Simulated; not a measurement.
Molecular dynamics of C2H7ClOSi (part 1 of 5)

C2H7ClOSi, computed with RKS r2SCAN-D4/STO-3G.

It belongs to a series of runs on one base structure; here: dynamics from the start.

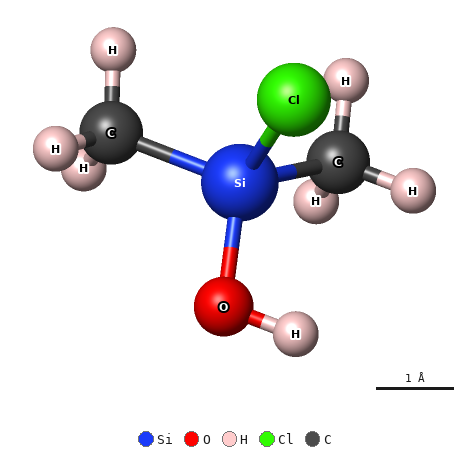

The starting structure (ball-and-stick view, seen at an oblique angle). Bond lengths as drawn: Cl–Si 2.13 Å, C–H 1.10 Å, C–Si 1.87 to 1.88 Å, H–O 1.02 Å and O–Si 1.69 Å.

Input
```yaml
crystal:
  periodic: [false, false, false]
  atoms:
    - { symbol: Si, position_ang: [-0.178167, 0.044466, 0.042981] }
    - { symbol: O, position_ang: [-0.274266, 0.119588, 1.732216] }
    - { symbol: H, position_ang: [0.064982, -0.786184, 2.054228] }
    - { symbol: Cl, position_ang: [1.872428, 0.053373, -0.54725] }
    - { symbol: C, position_ang: [-0.980136, 1.599461, -0.602903] }
    - { symbol: H, position_ang: [-2.057647, 1.590217, -0.400722] }
    - { symbol: H, position_ang: [-0.552769, 2.488174, -0.126179] }
    - { symbol: H, position_ang: [-0.838277, 1.693629, -1.684909] }
    - { symbol: C, position_ang: [-0.898736, -1.527104, -0.68305] }
    - { symbol: H, position_ang: [-1.965363, -1.611383, -0.444046] }
    - { symbol: H, position_ang: [-0.795444, -1.525764, -1.773634] }
    - { symbol: H, position_ang: [-0.391504, -2.419973, -0.301432] }
basis:
  gaussian: { orbitals: STO-3G }
hamiltonian:
  xc: r2scan
  dispersion: d4
md:
  timestep: 0.5
  n_steps: 440
  ensemble: nve
  temperature: 400.0
  initial_velocities: maxwell_boltzmann
  seed: 451893
```

Run on 1 thread of Arm Neoverse V2, 24 GiB of memory available, shared host.

Launched with:
```bash
dft run input.yaml --threads 1 --pin off --max-ram 2048MiB --backend cpu --events-out ev --progress --plain --runs-dir out
```

Output
```
Engine: dft, aarch64-unknown-linux-gnu
Functional definition: r2SCAN
  parameter k0 = 0.174
  parameter k1 = 0.065
  parameter a1 = 4.9479
  exchange = r2scan_x(k0 = k0, k1 = k1, a1 = a1)
  correlation = r2scan_c
552 factors; integrals over basis functions are off by at most 1.4e-5 eV
mean field evaluation 1: about -24351.3882 eV, gradient 2.8e1 eV
mean field evaluation 2: about -24349.2581 eV, gradient 4.0e1 eV
mean field evaluation 4: about -24354.1197 eV, gradient 1.4e0 eV
mean field evaluation 8: about -24354.0426 eV, gradient 2.4e-2 eV
mean field -24354.04255175 eV, -894.9945560140 hartree, gradient 6.5e-5 eV, S^2 0.000000; 0 other end points of the search recorded, 0 dependent functions left out
the calculation of the forces begins
reference -24354.04255821 eV, -894.9945562512 hartree; 29, 29 occupied and 11, 11 virtual orbitals, 552 factors
md step     0: t =     0.00 fs  T =   400.0 K  F+E_penalty+E_count = -24354.11215572 eV  E_kin = 0.517040 eV  conserved = -24353.59511573 eV  (21 SCF iters)
these checks for a lower state are left out or cut short: starts, cluster_reference, orbital_swaps, neighbouring_geometries, increment
552 factors; integrals over basis functions are off by at most 1.5e-5 eV
mean field evaluation 16: about -24354.0317 eV, gradient 1.4e-1 eV
mean field -24354.03177868 eV, -894.9941601107 hartree, gradient 1.4e-5 eV, S^2 0.000000; 0 other end points of the search recorded, 0 dependent functions left out
the calculation of the forces begins
reference -24354.03178512 eV, -894.9941603475 hartree; 29, 29 occupied and 11, 11 virtual orbitals, 552 factors
md step     1: t =     0.50 fs  T =   391.8 K  F+E_penalty+E_count = -24354.10139265 eV  E_kin = 0.506469 eV  conserved = -24353.59492373 eV  (24 SCF iters)
[... from here on the SCF iterations and repeated set-up lines of each step are left out, up to the last step ...]
md step     2: t =     1.00 fs  T =   369.8 K  F+E_penalty+E_count = -24354.07231082 eV  E_kin = 0.477998 eV  conserved = -24353.59431262 eV  (23 SCF iters)
md step     3: t =     1.50 fs  T =   341.2 K  F+E_penalty+E_count = -24354.03455131 eV  E_kin = 0.441020 eV  conserved = -24353.59353132 eV  (24 SCF iters)
md step     4: t =     2.00 fs  T =   315.1 K  F+E_penalty+E_count = -24354.00027057 eV  E_kin = 0.407326 eV  conserved = -24353.59294457 eV  (24 SCF iters)
md step     5: t =     2.50 fs  T =   298.4 K  F+E_penalty+E_count = -24353.97856249 eV  E_kin = 0.385730 eV  conserved = -24353.59283245 eV  (24 SCF iters)
md step     6: t =     3.00 fs  T =   292.4 K  F+E_penalty+E_count = -24353.97122451 eV  E_kin = 0.378012 eV  conserved = -24353.59321205 eV  (24 SCF iters)
md step     7: t =     3.50 fs  T =   292.9 K  F+E_penalty+E_count = -24353.97246759 eV  E_kin = 0.378628 eV  conserved = -24353.59383910 eV  (24 SCF iters)
md step     8: t =     4.00 fs  T =   292.6 K  F+E_penalty+E_count = -24353.97255920 eV  E_kin = 0.378174 eV  conserved = -24353.59438473 eV  (24 SCF iters)
md step     9: t =     4.50 fs  T =   284.9 K  F+E_penalty+E_count = -24353.96286821 eV  E_kin = 0.368252 eV  conserved = -24353.59461583 eV  (26 SCF iters)
md step    10: t =     5.00 fs  T =   267.0 K  F+E_penalty+E_count = -24353.93956404 eV  E_kin = 0.345096 eV  conserved = -24353.59446768 eV  (25 SCF iters)
md step    11: t =     5.50 fs  T =   240.4 K  F+E_penalty+E_count = -24353.90476139 eV  E_kin = 0.310743 eV  conserved = -24353.59401833 eV  (25 SCF iters)
md step    12: t =     6.00 fs  T =   210.4 K  F+E_penalty+E_count = -24353.86537661 eV  E_kin = 0.271942 eV  conserved = -24353.59343488 eV  (25 SCF iters)
md step    13: t =     6.50 fs  T =   183.8 K  F+E_penalty+E_count = -24353.83049005 eV  E_kin = 0.237565 eV  conserved = -24353.59292501 eV  (25 SCF iters)
md step    14: t =     7.00 fs  T =   166.6 K  F+E_penalty+E_count = -24353.80804092 eV  E_kin = 0.215360 eV  conserved = -24353.59268102 eV  (25 SCF iters)
md step    15: t =     7.50 fs  T =   161.7 K  F+E_penalty+E_count = -24353.80180307 eV  E_kin = 0.208992 eV  conserved = -24353.59281113 eV  (26 SCF iters)
md step    16: t =     8.00 fs  T =   167.5 K  F+E_penalty+E_count = -24353.80972988 eV  E_kin = 0.216447 eV  conserved = -24353.59328301 eV  (26 SCF iters)
md step    17: t =     8.50 fs  T =   178.4 K  F+E_penalty+E_count = -24353.82447698 eV  E_kin = 0.230548 eV  conserved = -24353.59392888 eV  (23 SCF iters)
md step    18: t =     9.00 fs  T =   186.9 K  F+E_penalty+E_count = -24353.83604665 eV  E_kin = 0.241542 eV  conserved = -24353.59450440 eV  (26 SCF iters)
md step    19: t =     9.50 fs  T =   186.3 K  F+E_penalty+E_count = -24353.83562100 eV  E_kin = 0.240844 eV  conserved = -24353.59477680 eV  (25 SCF iters)
md step    20: t =    10.00 fs  T =   173.8 K  F+E_penalty+E_count = -24353.81919942 eV  E_kin = 0.224590 eV  conserved = -24353.59460910 eV  (26 SCF iters)
md step    21: t =    10.50 fs  T =   151.3 K  F+E_penalty+E_count = -24353.78966463 eV  E_kin = 0.195631 eV  conserved = -24353.59403410 eV  (25 SCF iters)
md step    22: t =    11.00 fs  T =   126.0 K  F+E_penalty+E_count = -24353.75615339 eV  E_kin = 0.162870 eV  conserved = -24353.59328301 eV  (26 SCF iters)
md step    23: t =    11.50 fs  T =   106.5 K  F+E_penalty+E_count = -24353.73039549 eV  E_kin = 0.137687 eV  conserved = -24353.59270898 eV  (26 SCF iters)
md step    24: t =    12.00 fs  T =    99.6 K  F+E_penalty+E_count = -24353.72129308 eV  E_kin = 0.128697 eV  conserved = -24353.59259650 eV  (20 SCF iters)
md step    25: t =    12.50 fs  T =   106.5 K  F+E_penalty+E_count = -24353.73062009 eV  E_kin = 0.137642 eV  conserved = -24353.59297840 eV  (18 SCF iters)
md step    26: t =    13.00 fs  T =   122.9 K  F+E_penalty+E_count = -24353.75250765 eV  E_kin = 0.158882 eV  conserved = -24353.59362548 eV  (25 SCF iters)
md step    27: t =    13.50 fs  T =   141.3 K  F+E_penalty+E_count = -24353.77687399 eV  E_kin = 0.182660 eV  conserved = -24353.59421417 eV  (24 SCF iters)
md step    28: t =    14.00 fs  T =   154.6 K  F+E_penalty+E_count = -24353.79437890 eV  E_kin = 0.199868 eV  conserved = -24353.59451100 eV  (25 SCF iters)
md step    29: t =    14.50 fs  T =   159.1 K  F+E_penalty+E_count = -24353.80013785 eV  E_kin = 0.205692 eV  conserved = -24353.59444544 eV  (25 SCF iters)
md step    30: t =    15.00 fs  T =   155.4 K  F+E_penalty+E_count = -24353.79496882 eV  E_kin = 0.200887 eV  conserved = -24353.59408221 eV  (26 SCF iters)
md step    31: t =    15.50 fs  T =   147.7 K  F+E_penalty+E_count = -24353.78446272 eV  E_kin = 0.190896 eV  conserved = -24353.59356667 eV  (25 SCF iters)
md step    32: t =    16.00 fs  T =   142.0 K  F+E_penalty+E_count = -24353.77669001 eV  E_kin = 0.183609 eV  conserved = -24353.59308058 eV  (25 SCF iters)
md step    33: t =    16.50 fs  T =   144.3 K  F+E_penalty+E_count = -24353.77928109 eV  E_kin = 0.186480 eV  conserved = -24353.59280116 eV  (25 SCF iters)
md step    34: t =    17.00 fs  T =   157.6 K  F+E_penalty+E_count = -24353.79660401 eV  E_kin = 0.203757 eV  conserved = -24353.59284737 eV  (25 SCF iters)
md step    35: t =    17.50 fs  T =   181.6 K  F+E_penalty+E_count = -24353.82791103 eV  E_kin = 0.234685 eV  conserved = -24353.59322588 eV  (25 SCF iters)
md step    36: t =    18.00 fs  T =   211.5 K  F+E_penalty+E_count = -24353.86724908 eV  E_kin = 0.273431 eV  conserved = -24353.59381790 eV  (21 SCF iters)
md step    37: t =    18.50 fs  T =   240.5 K  F+E_penalty+E_count = -24353.90533193 eV  E_kin = 0.310914 eV  conserved = -24353.59441799 eV  (24 SCF iters)
md step    38: t =    19.00 fs  T =   261.5 K  F+E_penalty+E_count = -24353.93277278 eV  E_kin = 0.337968 eV  conserved = -24353.59480483 eV  (25 SCF iters)
md step    39: t =    19.50 fs  T =   269.8 K  F+E_penalty+E_count = -24353.94355539 eV  E_kin = 0.348737 eV  conserved = -24353.59481845 eV  (25 SCF iters)
md step    40: t =    20.00 fs  T =   265.4 K  F+E_penalty+E_count = -24353.93750611 eV  E_kin = 0.343077 eV  conserved = -24353.59442944 eV  (24 SCF iters)
md step    41: t =    20.50 fs  T =   252.9 K  F+E_penalty+E_count = -24353.92066921 eV  E_kin = 0.326884 eV  conserved = -24353.59378508 eV  (24 SCF iters)
md step    42: t =    21.00 fs  T =   239.7 K  F+E_penalty+E_count = -24353.90295779 eV  E_kin = 0.309779 eV  conserved = -24353.59317897 eV  (24 SCF iters)
md step    43: t =    21.50 fs  T =   232.7 K  F+E_penalty+E_count = -24353.89365097 eV  E_kin = 0.300744 eV  conserved = -24353.59290731 eV  (24 SCF iters)
md step    44: t =    22.00 fs  T =   235.1 K  F+E_penalty+E_count = -24353.89691982 eV  E_kin = 0.303833 eV  conserved = -24353.59308652 eV  (24 SCF iters)
md step    45: t =    22.50 fs  T =   244.8 K  F+E_penalty+E_count = -24353.91006007 eV  E_kin = 0.316478 eV  conserved = -24353.59358244 eV  (24 SCF iters)
md step    46: t =    23.00 fs  T =   256.3 K  F+E_penalty+E_count = -24353.92546254 eV  E_kin = 0.331347 eV  conserved = -24353.59411551 eV  (24 SCF iters)
md step    47: t =    23.50 fs  T =   263.3 K  F+E_penalty+E_count = -24353.93482796 eV  E_kin = 0.340393 eV  conserved = -24353.59443536 eV  (24 SCF iters)
md step    48: t =    24.00 fs  T =   262.0 K  F+E_penalty+E_count = -24353.93306184 eV  E_kin = 0.338636 eV  conserved = -24353.59442583 eV  (25 SCF iters)
md step    49: t =    24.50 fs  T =   252.3 K  F+E_penalty+E_count = -24353.92018136 eV  E_kin = 0.326068 eV  conserved = -24353.59411294 eV  (25 SCF iters)
md step    50: t =    25.00 fs  T =   237.8 K  F+E_penalty+E_count = -24353.90098864 eV  E_kin = 0.307363 eV  conserved = -24353.59362604 eV  (25 SCF iters)
md step    51: t =    25.50 fs  T =   224.3 K  F+E_penalty+E_count = -24353.88305333 eV  E_kin = 0.289902 eV  conserved = -24353.59315109 eV  (25 SCF iters)
md step    52: t =    26.00 fs  T =   217.3 K  F+E_penalty+E_count = -24353.87377462 eV  E_kin = 0.280901 eV  conserved = -24353.59287367 eV  (19 SCF iters)
md step    53: t =    26.50 fs  T =   220.1 K  F+E_penalty+E_count = -24353.87746225 eV  E_kin = 0.284550 eV  conserved = -24353.59291239 eV  (18 SCF iters)
md step    54: t =    27.00 fs  T =   232.3 K  F+E_penalty+E_count = -24353.89349866 eV  E_kin = 0.300233 eV  conserved = -24353.59326583 eV  (22 SCF iters)
md step    55: t =    27.50 fs  T =   249.6 K  F+E_penalty+E_count = -24353.91637653 eV  E_kin = 0.322569 eV  conserved = -24353.59380792 eV  (24 SCF iters)
md step    56: t =    28.00 fs  T =   265.6 K  F+E_penalty+E_count = -24353.93765352 eV  E_kin = 0.343311 eV  conserved = -24353.59434215 eV  (25 SCF iters)
md step    57: t =    28.50 fs  T =   274.2 K  F+E_penalty+E_count = -24353.94905938 eV  E_kin = 0.354393 eV  conserved = -24353.59466615 eV  (25 SCF iters)
md step    58: t =    29.00 fs  T =   271.6 K  F+E_penalty+E_count = -24353.94567937 eV  E_kin = 0.351041 eV  conserved = -24353.59463871 eV  (25 SCF iters)
md step    59: t =    29.50 fs  T =   258.3 K  F+E_penalty+E_count = -24353.92812437 eV  E_kin = 0.333882 eV  conserved = -24353.59424228 eV  (24 SCF iters)
md step    60: t =    30.00 fs  T =   239.1 K  F+E_penalty+E_count = -24353.90270683 eV  E_kin = 0.309081 eV  conserved = -24353.59362572 eV  (24 SCF iters)
md step    61: t =    30.50 fs  T =   221.2 K  F+E_penalty+E_count = -24353.87904011 eV  E_kin = 0.285967 eV  conserved = -24353.59307337 eV  (24 SCF iters)
md step    62: t =    31.00 fs  T =   211.0 K  F+E_penalty+E_count = -24353.86565247 eV  E_kin = 0.272790 eV  conserved = -24353.59286245 eV  (24 SCF iters)
md step    63: t =    31.50 fs  T =   211.0 K  F+E_penalty+E_count = -24353.86579643 eV  E_kin = 0.272710 eV  conserved = -24353.59308640 eV  (20 SCF iters)
md step    64: t =    32.00 fs  T =   218.5 K  F+E_penalty+E_count = -24353.87604007 eV  E_kin = 0.282445 eV  conserved = -24353.59359536 eV  (25 SCF iters)
md step    65: t =    32.50 fs  T =   227.7 K  F+E_penalty+E_count = -24353.88848689 eV  E_kin = 0.294376 eV  conserved = -24353.59411075 eV  (25 SCF iters)
md step    66: t =    33.00 fs  T =   232.6 K  F+E_penalty+E_count = -24353.89499396 eV  E_kin = 0.300595 eV  conserved = -24353.59439914 eV  (25 SCF iters)
md step    67: t =    33.50 fs  T =   229.4 K  F+E_penalty+E_count = -24353.89084869 eV  E_kin = 0.296486 eV  conserved = -24353.59436319 eV  (25 SCF iters)
md step    68: t =    34.00 fs  T =   218.4 K  F+E_penalty+E_count = -24353.87638815 eV  E_kin = 0.282344 eV  conserved = -24353.59404410 eV  (25 SCF iters)
md step    69: t =    34.50 fs  T =   203.4 K  F+E_penalty+E_count = -24353.85644002 eV  E_kin = 0.262864 eV  conserved = -24353.59357608 eV  (24 SCF iters)
md step    70: t =    35.00 fs  T =   189.6 K  F+E_penalty+E_count = -24353.83823334 eV  E_kin = 0.245097 eV  conserved = -24353.59313612 eV  (20 SCF iters)
md step    71: t =    35.50 fs  T =   182.4 K  F+E_penalty+E_count = -24353.82859981 eV  E_kin = 0.235709 eV  conserved = -24353.59289054 eV  (20 SCF iters)
md step    72: t =    36.00 fs  T =   184.4 K  F+E_penalty+E_count = -24353.83135336 eV  E_kin = 0.238415 eV  conserved = -24353.59293870 eV  (20 SCF iters)
md step    73: t =    36.50 fs  T =   195.3 K  F+E_penalty+E_count = -24353.84573920 eV  E_kin = 0.252467 eV  conserved = -24353.59327234 eV  (24 SCF iters)
md step    74: t =    37.00 fs  T =   211.0 K  F+E_penalty+E_count = -24353.86655278 eV  E_kin = 0.272772 eV  conserved = -24353.59378047 eV  (25 SCF iters)
md step    75: t =    37.50 fs  T =   225.6 K  F+E_penalty+E_count = -24353.88589274 eV  E_kin = 0.291607 eV  conserved = -24353.59428606 eV  (25 SCF iters)
md step    76: t =    38.00 fs  T =   233.1 K  F+E_penalty+E_count = -24353.89594741 eV  E_kin = 0.301343 eV  conserved = -24353.59460396 eV  (25 SCF iters)
md step    77: t =    38.50 fs  T =   230.0 K  F+E_penalty+E_count = -24353.89191399 eV  E_kin = 0.297316 eV  conserved = -24353.59459750 eV  (25 SCF iters)
md step    78: t =    39.00 fs  T =   216.5 K  F+E_penalty+E_count = -24353.87409831 eV  E_kin = 0.279859 eV  conserved = -24353.59423915 eV  (25 SCF iters)
md step    79: t =    39.50 fs  T =   196.9 K  F+E_penalty+E_count = -24353.84823137 eV  E_kin = 0.254570 eV  conserved = -24353.59366147 eV  (25 SCF iters)
md step    80: t =    40.00 fs  T =   178.1 K  F+E_penalty+E_count = -24353.82333827 eV  E_kin = 0.230208 eV  conserved = -24353.59312981 eV  (24 SCF iters)
md step    81: t =    40.50 fs  T =   166.1 K  F+E_penalty+E_count = -24353.80764116 eV  E_kin = 0.214729 eV  conserved = -24353.59291265 eV  (20 SCF iters)
md step    82: t =    41.00 fs  T =   163.5 K  F+E_penalty+E_count = -24353.80450457 eV  E_kin = 0.211395 eV  conserved = -24353.59310991 eV  (20 SCF iters)
md step    83: t =    41.50 fs  T =   168.1 K  F+E_penalty+E_count = -24353.81092662 eV  E_kin = 0.217337 eV  conserved = -24353.59358924 eV  (25 SCF iters)
md step    84: t =    42.00 fs  T =   174.4 K  F+E_penalty+E_count = -24353.81950891 eV  E_kin = 0.225423 eV  conserved = -24353.59408595 eV  (25 SCF iters)
md step    85: t =    42.50 fs  T =   176.5 K  F+E_penalty+E_count = -24353.82247297 eV  E_kin = 0.228106 eV  conserved = -24353.59436722 eV  (25 SCF iters)
md step    86: t =    43.00 fs  T =   171.0 K  F+E_penalty+E_count = -24353.81530318 eV  E_kin = 0.220976 eV  conserved = -24353.59432756 eV  (25 SCF iters)
md step    87: t =    43.50 fs  T =   158.2 K  F+E_penalty+E_count = -24353.79846528 eV  E_kin = 0.204465 eV  conserved = -24353.59400044 eV  (25 SCF iters)
md step    88: t =    44.00 fs  T =   141.9 K  F+E_penalty+E_count = -24353.77696499 eV  E_kin = 0.183448 eV  conserved = -24353.59351748 eV  (25 SCF iters)
md step    89: t =    44.50 fs  T =   127.8 K  F+E_penalty+E_count = -24353.75829169 eV  E_kin = 0.165229 eV  conserved = -24353.59306227 eV  (25 SCF iters)
md step    90: t =    45.00 fs  T =   121.2 K  F+E_penalty+E_count = -24353.74951524 eV  E_kin = 0.156702 eV  conserved = -24353.59281344 eV  (20 SCF iters)
md step    91: t =    45.50 fs  T =   125.0 K  F+E_penalty+E_count = -24353.75448303 eV  E_kin = 0.161605 eV  conserved = -24353.59287850 eV  (20 SCF iters)
md step    92: t =    46.00 fs  T =   138.4 K  F+E_penalty+E_count = -24353.77215520 eV  E_kin = 0.178910 eV  conserved = -24353.59324535 eV  (20 SCF iters)
md step    93: t =    46.50 fs  T =   157.1 K  F+E_penalty+E_count = -24353.79680058 eV  E_kin = 0.203015 eV  conserved = -24353.59378543 eV  (25 SCF iters)
md step    94: t =    47.00 fs  T =   174.6 K  F+E_penalty+E_count = -24353.82001532 eV  E_kin = 0.225711 eV  conserved = -24353.59430414 eV  (24 SCF iters)
md step    95: t =    47.50 fs  T =   185.0 K  F+E_penalty+E_count = -24353.83379433 eV  E_kin = 0.239187 eV  conserved = -24353.59460704 eV  (26 SCF iters)
md step    96: t =    48.00 fs  T =   184.9 K  F+E_penalty+E_count = -24353.83358607 eV  E_kin = 0.239022 eV  conserved = -24353.59456363 eV  (26 SCF iters)
md step    97: t =    48.50 fs  T =   174.9 K  F+E_penalty+E_count = -24353.82028901 eV  E_kin = 0.226121 eV  conserved = -24353.59416834 eV  (26 SCF iters)
md step    98: t =    49.00 fs  T =   159.9 K  F+E_penalty+E_count = -24353.80026257 eV  E_kin = 0.206691 eV  conserved = -24353.59357175 eV  (26 SCF iters)
md step    99: t =    49.50 fs  T =   146.9 K  F+E_penalty+E_count = -24353.78287475 eV  E_kin = 0.189822 eV  conserved = -24353.59305262 eV  (26 SCF iters)
md step   100: t =    50.00 fs  T =   141.8 K  F+E_penalty+E_count = -24353.77619411 eV  E_kin = 0.183317 eV  conserved = -24353.59287708 eV  (21 SCF iters)
md step   101: t =    50.50 fs  T =   146.9 K  F+E_penalty+E_count = -24353.78295411 eV  E_kin = 0.189824 eV  conserved = -24353.59312965 eV  (21 SCF iters)
md step   102: t =    51.00 fs  T =   159.1 K  F+E_penalty+E_count = -24353.79927762 eV  E_kin = 0.205621 eV  conserved = -24353.59365662 eV  (25 SCF iters)
md step   103: t =    51.50 fs  T =   172.4 K  F+E_penalty+E_count = -24353.81697482 eV  E_kin = 0.222797 eV  conserved = -24353.59417797 eV  (25 SCF iters)
md step   104: t =    52.00 fs  T =   180.5 K  F+E_penalty+E_count = -24353.82780727 eV  E_kin = 0.233350 eV  conserved = -24353.59445707 eV  (25 SCF iters)
md step   105: t =    52.50 fs  T =   180.1 K  F+E_penalty+E_count = -24353.82719550 eV  E_kin = 0.232797 eV  conserved = -24353.59439890 eV  (25 SCF iters)
md step   106: t =    53.00 fs  T =   171.6 K  F+E_penalty+E_count = -24353.81581276 eV  E_kin = 0.221763 eV  conserved = -24353.59405000 eV  (26 SCF iters)
md step   107: t =    53.50 fs  T =   158.9 K  F+E_penalty+E_count = -24353.79894333 eV  E_kin = 0.205390 eV  conserved = -24353.59355295 eV  (26 SCF iters)
md step   108: t =    54.00 fs  T =   147.9 K  F+E_penalty+E_count = -24353.78426507 eV  E_kin = 0.191172 eV  conserved = -24353.59309341 eV  (26 SCF iters)
md step   109: t =    54.50 fs  T =   144.0 K  F+E_penalty+E_count = -24353.77892119 eV  E_kin = 0.186078 eV  conserved = -24353.59284351 eV  (20 SCF iters)
md step   110: t =    55.00 fs  T =   150.0 K  F+E_penalty+E_count = -24353.78681692 eV  E_kin = 0.193919 eV  conserved = -24353.59289810 eV  (20 SCF iters)
md step   111: t =    55.50 fs  T =   165.5 K  F+E_penalty+E_count = -24353.80710229 eV  E_kin = 0.213861 eV  conserved = -24353.59324089 eV  (20 SCF iters)
md step   112: t =    56.00 fs  T =   186.2 K  F+E_penalty+E_count = -24353.83443616 eV  E_kin = 0.240692 eV  conserved = -24353.59374452 eV  (26 SCF iters)
md step   113: t =    56.50 fs  T =   206.4 K  F+E_penalty+E_count = -24353.86096345 eV  E_kin = 0.266738 eV  conserved = -24353.59422537 eV  (26 SCF iters)
md step   114: t =    57.00 fs  T =   220.3 K  F+E_penalty+E_count = -24353.87921412 eV  E_kin = 0.284709 eV  conserved = -24353.59450494 eV  (24 SCF iters)
md step   115: t =    57.50 fs  T =   224.7 K  F+E_penalty+E_count = -24353.88490530 eV  E_kin = 0.290436 eV  conserved = -24353.59446960 eV  (26 SCF iters)
md step   116: t =    58.00 fs  T =   220.2 K  F+E_penalty+E_count = -24353.87869999 eV  E_kin = 0.284583 eV  conserved = -24353.59411705 eV  (26 SCF iters)
md step   117: t =    58.50 fs  T =   210.9 K  F+E_penalty+E_count = -24353.86618020 eV  E_kin = 0.272598 eV  conserved = -24353.59358231 eV  (25 SCF iters)
md step   118: t =    59.00 fs  T =   203.1 K  F+E_penalty+E_count = -24353.85567238 eV  E_kin = 0.262561 eV  conserved = -24353.59311092 eV  (25 SCF iters)
```

Timing: the r2SCAN-D4/STO-3G dynamics run behind this (12 atoms in its input) needed 30 min (wall time) on one thread of Arm Neoverse V2. The machine was shared, and the program was a development build.
